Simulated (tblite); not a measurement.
# C5H11BO2: geometry relaxation (part 1 of 2)

The run: geometry relaxation of C5H11BO2. Method and program: GFN2-xTB geometry optimisation, gas phase (tblite 0.8.0).

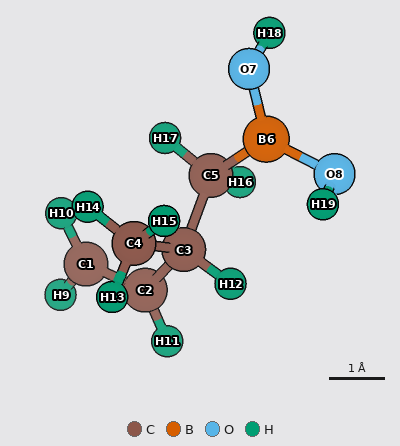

**Figure 1.** The structure as given in the input (ball-and-stick view, seen at a tilt; atoms are numbered from 1 in the order of the input). Bond lengths as drawn: B–C 1.59 Å, B–O 1.46 Å, C–C 1.33 to 1.54 Å, C–H 1.08 to 1.11 Å and H–O 0.98 to 1.00 Å.

Input file
```
{"job": {"xc": "GFN2-xTB", "basis": "xTB", "kind": "relax"}, "charge": 0, "multiplicity": 1}
C     -2.115200     1.624600    -0.195300
C     -1.522200     0.749700    -1.007500
C     -0.435300    -0.209100    -0.509700
C     -1.014300    -1.163900     0.530400
C      0.779600     0.572700     0.019300
B      2.054300    -0.360300     0.236900
O      2.645100    -0.481700     1.568400
O      2.660800    -1.072400    -0.881100
H     -2.882000     2.284400    -0.592300
H     -1.872600     1.699200     0.862100
H     -1.809400     0.708900    -2.046000
H     -0.133900    -0.813600    -1.391300
H     -1.926300    -1.674000     0.153200
H     -1.276800    -0.632100     1.469300
H     -0.271900    -1.948400     0.787500
H      1.066700     1.355700    -0.712800
H      0.534400     1.085200     0.972100
H      3.315700     0.235200     1.619700
H      2.193300    -1.950800    -0.890300
```

The first line tells a small driver script what to run in tblite; the rest is the geometry in Å.

Hardware: 1 CPU thread, shared host.

Launched with:
```bash
OMP_NUM_THREADS=1 python <driver script> task.json out
```

Output
```
step      E/eV     max force
  0    -698.80679    2.754
  1    -699.07451    1.611
  2    -699.17095    0.926
  3    -699.19855    0.784
  4    -699.22356    0.391
  5    -699.23980    0.311
  6    -699.25272    0.449
  7    -699.27154    0.427
  8    -699.28586    0.338
  9    -699.29532    0.267
 10    -699.30362    0.264
 11    -699.31686    0.342
 12    -699.34257    0.679
 13    -699.37852    1.063
 14    -699.44378    1.083
 15    -699.54417    1.324
 16    -699.48354    2.801
 17    -699.69204    1.123
 18    -699.74231    0.616
 19    -699.81953    0.754
 20    -699.89142    0.740
 21    -699.92897    0.582
 22    -699.96070    0.712
 23    -699.94187    1.148
 24    -699.98113    0.308
 25    -699.98616    0.300
 26    -699.99709    0.213
 27    -700.00206    0.213
 28    -700.01055    0.173
 29    -700.01447    0.132
 30    -700.01734    0.096
 31    -700.01884    0.085
 32    -700.02003    0.071
 33    -700.02088    0.063
 34    -700.02168    0.058
 35    -700.02248    0.061
 36    -700.02330    0.058
 37    -700.02401    0.060
 38    -700.02455    0.058
 39    -700.02499    0.051
 40    -700.02542    0.046
 41    -700.02587    0.048
 42    -700.02626    0.040
 43    -700.02653    0.044
 44    -700.02672    0.038
 45    -700.02672    0.038
 46    -700.02681    0.032
 47    -700.02705    0.027
 48    -700.02712    0.032
 49    -700.02726    0.036
 50    -700.02740    0.030
 51    -700.02750    0.027
 52    -700.02762    0.024
 53    -700.02772    0.028
 54    -700.02779    0.020
 55    -700.02786    0.019
 56    -700.02793    0.020
 57    -700.02801    0.026
 58    -700.02809    0.029
 59    -700.02819    0.030
 60    -700.02833    0.035
 61    -700.02852    0.040
 62    -700.02871    0.035
 63    -700.02886    0.023
 64    -700.02898    0.028
 65    -700.02912    0.033
 66    -700.02928    0.036
 67    -700.02940    0.024
 68    -700.02950    0.020
 69    -700.02959    0.030
 70    -700.02970    0.033
 71    -700.02981    0.032
 72    -700.02992    0.025
 73    -700.03001    0.025
 74    -700.03009    0.031
 75    -700.03017    0.030
 76    -700.03025    0.019
 77    -700.03031    0.017
 78    -700.03040    0.026
 79    -700.03049    0.028
 80    -700.03058    0.027
 81    -700.03067    0.019
 82    -700.03077    0.025
 83    -700.03088    0.034
 84    -700.03100    0.030
 85    -700.03109    0.020
 86    -700.03116    0.017
 87    -700.03122    0.020
 88    -700.03128    0.020
 89    -700.03134    0.017
 90    -700.03138    0.016
 91    -700.03142    0.021
 92    -700.03147    0.023
 93    -700.03151    0.015
 94    -700.03155    0.015
 95    -700.03159    0.017
 96    -700.03164    0.028
 97    -700.03170    0.028
 98    -700.03174    0.016
 99    -700.03178    0.014
100    -700.03182    0.017
101    -700.03189    0.031
102    -700.03200    0.039
103    -700.03213    0.033
104    -700.03226    0.026
105    -700.03240    0.032
106    -700.03254    0.039
107    -700.03270    0.035
108    -700.03283    0.023
109    -700.03294    0.028
110    -700.03304    0.039
111    -700.03316    0.037
112    -700.03328    0.036
113    -700.03342    0.020
114    -700.03350    0.021
115    -700.03360    0.030
116    -700.03370    0.022
117    -700.03382    0.024
118    -700.03395    0.033
119    -700.03423    0.079
120    -700.03461    0.084
121    -700.03573    0.087
122    -700.03636    0.062
123    -700.03670    0.242
124    -700.03803    0.097
125    -700.03940    0.088
126    -700.04094    0.140
127    -700.04176    0.144
128    -700.04259    0.095
129    -700.04360    0.097
130    -700.04423    0.065
131    -700.04479    0.081
132    -700.04567    0.097
133    -700.04622    0.111
134    -700.04688    0.070
135    -700.04763    0.068
136    -700.04887    0.080
137    -700.04973    0.116
138    -700.05123    0.125
139    -700.05248    0.094
140    -700.05378    0.086
141    -700.05449    0.110
142    -700.05503    0.196
143    -700.05614    0.108
144    -700.05667    0.047
145    -700.05736    0.036
146    -700.05769    0.068
147    -700.05814    0.052
148    -700.05850    0.081
149    -700.05881    0.045
150    -700.05920    0.064
151    -700.05973    0.063
152    -700.06039    0.086
153    -700.06112    0.100
154    -700.06194    0.091
155    -700.06288    0.090
156    -700.06389    0.080
157    -700.06480    0.074
158    -700.06549    0.079
159    -700.06608    0.079
160    -700.06667    0.085
161    -700.06727    0.091
162    -700.06798    0.057
163    -700.06880    0.065
164    -700.06916    0.075
165    -700.06967    0.043
166    -700.06988    0.034
167    -700.07001    0.030
168    -700.07011    0.027
169    -700.07019    0.028
170    -700.07025    0.024
171    -700.07033    0.021
172    -700.07041    0.022
173    -700.07049    0.021
174    -700.07053    0.016
175    -700.07056    0.012
176    -700.07057    0.012
177    -700.07059    0.016
178    -700.07061    0.016
179    -700.07063    0.012
180    -700.07065    0.008
181    -700.07066    0.008
182    -700.07067    0.007
183    -700.07068    0.005
184    -700.07069    0.008
185    -700.07069    0.011
186    -700.07070    0.008
187    -700.07070    0.005
188    -700.07071    0.004
```

Trajectory as extended XYZ (Å, eV, eV/Å), 12 frames, from step=0 to step=188
```
19
Properties=species:S:1:pos:R:3:forces:R:3 step=0 energy=-698.80679
C    -2.1152    1.6246   -0.1953    0.0560  -0.3000  -0.5220
C    -1.5222    0.7497   -1.0075    0.1240   0.2640   1.1680
C    -0.4353   -0.2091   -0.5097   -0.6710   0.1790  -0.9660
C    -1.0143   -1.1639    0.5304   -0.1060  -0.4780   0.6280
C     0.7796    0.5727    0.0193    0.3550   0.2340   0.2860
B     2.0543   -0.3603    0.2369    1.4440  -0.8850   0.3270
O     2.6451   -0.4817    1.5684    0.1470   1.2320  -2.1710
O     2.6608   -1.0724   -0.8811   -1.9000  -0.5760   1.9080
H    -2.8820    2.2844   -0.5923    0.1990  -0.1010   0.3100
H    -1.8726    1.6992    0.8621   -0.1150   0.0320  -0.4260
H    -1.8094    0.7089   -2.0460    0.0990  -0.0850  -0.0380
H    -0.1339   -0.8136   -1.3913    0.0850   0.2520   0.3860
H    -1.9263   -1.6740    0.1532    0.5700   0.4050   0.1810
H    -1.2768   -0.6321    1.4693    0.1560  -0.3150  -0.6550
H    -0.2719   -1.9484    0.7875   -0.3940   0.4810  -0.1040
H     1.0667    1.3557   -0.7128   -0.2880  -0.3680   0.2830
H     0.5344    1.0852    0.9721   -0.0670  -0.2450  -0.5830
H     3.3157    0.2352    1.6197   -0.6970  -1.0310   0.2240
H     2.1933   -1.9508   -0.8903    1.0020   1.3030  -0.2370
19
Properties=species:S:1:pos:R:3:forces:R:3 step=17 energy=-699.69204
C    -2.1343    1.6252   -0.2071    0.1920  -0.1270  -0.1000
C    -1.5025    0.7640   -0.9886   -0.5520   0.4280   0.2850
C    -0.4460   -0.2006   -0.5370    0.0480  -0.1930   0.1200
C    -1.0005   -1.1627    0.5200    0.0180  -0.0210   0.0530
C     0.8045    0.5201    0.0084    0.4980  -0.2480   0.1330
B     2.1458   -0.4118    0.2690    0.1560  -0.4600   0.1950
O     2.9825   -0.4066    1.3547   -0.1620   1.0450  -0.0580
O     2.6064   -1.3884   -0.5556   -0.8920  -0.3960  -0.5550
H    -2.8881    2.2884   -0.5872   -0.0890   0.0360  -0.0270
H    -1.9128    1.7106    0.8338    0.0750   0.0940   0.3540
H    -1.8456    0.7448   -2.0106    0.3300  -0.2450  -0.2720
H    -0.1688   -0.7860   -1.4067    0.2330  -0.2430  -0.2760
H    -1.8719   -1.7119    0.1836   -0.1670   0.0740  -0.2770
H    -1.2807   -0.6313    1.4181   -0.0370   0.1990   0.1610
H    -0.2549   -1.8953    0.7916    0.3290  -0.1250   0.0570
H     1.0571    1.3295   -0.6647    0.2530   0.0510  -0.5610
H     0.5210    1.0634    0.8974   -0.1020  -0.1010   0.6020
H     3.1422    0.3871    1.8811   -0.4330  -0.3760  -0.1970
H     2.0369   -1.8292   -1.2077    0.3010   0.6070   0.3630
19
Properties=species:S:1:pos:R:3:forces:R:3 step=34 energy=-700.02168
C    -2.0909    1.6195   -0.1792   -0.0020  -0.0230   0.0030
C    -1.4648    0.7554   -0.9567    0.0370   0.0320  -0.0320
C    -0.4014   -0.2194   -0.5168   -0.0020  -0.0240   0.0020
C    -0.9701   -1.1773    0.5309   -0.0220  -0.0270   0.0410
C     0.8527    0.4891    0.0254   -0.0060   0.0220  -0.0040
B     2.1325   -0.4695    0.2651    0.0120   0.0480  -0.0280
O     3.0050   -0.2496    1.2763   -0.0120   0.0080   0.0040
O     2.4499   -1.4955   -0.5541   -0.0250  -0.0340   0.0200
H    -2.8592    2.2673   -0.5672    0.0350   0.0290   0.0190
H    -1.8788    1.7175    0.8724    0.0090  -0.0230   0.0010
H    -1.7229    0.7146   -2.0066   -0.0190   0.0060  -0.0270
H    -0.1114   -0.8102   -1.3936    0.0050  -0.0110  -0.0300
H    -1.8428   -1.6942    0.1386   -0.0040  -0.0320  -0.0220
H    -1.2758   -0.6294    1.4169    0.0060   0.0240   0.0470
H    -0.2248   -1.9135    0.8214    0.0340  -0.0100  -0.0060
H     1.1495    1.2604   -0.6928   -0.0290   0.0130  -0.0070
H     0.5829    1.0160    0.9431   -0.0020   0.0100  -0.0040
H     2.8126    0.4921    1.8476   -0.0160  -0.0330  -0.0090
H     1.8481   -1.6640   -1.2780    0.0010   0.0240   0.0320
19
Properties=species:S:1:pos:R:3:forces:R:3 step=51 energy=-700.02750
C    -2.0750    1.6145   -0.1761    0.0160   0.0030   0.0020
C    -1.4598    0.7540   -0.9658    0.0020   0.0020  -0.0030
C    -0.4056   -0.2286   -0.5224    0.0220   0.0050  -0.0030
C    -0.9605   -1.1852    0.5355   -0.0040   0.0030  -0.0030
C     0.8430    0.4970    0.0126    0.0130   0.0090   0.0040
B     2.1232   -0.4577    0.2611   -0.0140  -0.0020   0.0090
O     2.9882   -0.2424    1.2790   -0.0020   0.0010  -0.0030
O     2.4280   -1.5003   -0.5421   -0.0010   0.0030   0.0080
H    -2.8204    2.2954   -0.5497   -0.0030   0.0060  -0.0030
H    -1.8610    1.6828    0.8769   -0.0050  -0.0060   0.0250
H    -1.7083    0.7319   -2.0185   -0.0090   0.0070  -0.0200
H    -0.1119   -0.8214   -1.3976   -0.0190  -0.0070  -0.0080
H    -1.8292   -1.7135    0.1488    0.0030  -0.0270  -0.0020
H    -1.2654   -0.6361    1.4223    0.0120   0.0030   0.0070
H    -0.2018   -1.9106    0.8219   -0.0060   0.0030  -0.0010
H     1.1265    1.2698   -0.7094   -0.0070  -0.0090  -0.0060
H     0.5681    1.0257    0.9279    0.0030   0.0060  -0.0060
H     2.7876    0.4933    1.8545   -0.0060   0.0010  -0.0010
H     1.8245   -1.6593   -1.2663    0.0040  -0.0010   0.0040
```

Time and hardware: the GFN2-xTB geometry optimisation behind this (19 atoms in its input) took 1.3 s of wall time on one thread of Arm Neoverse V1. The machine was shared with other jobs, which can slow a run.
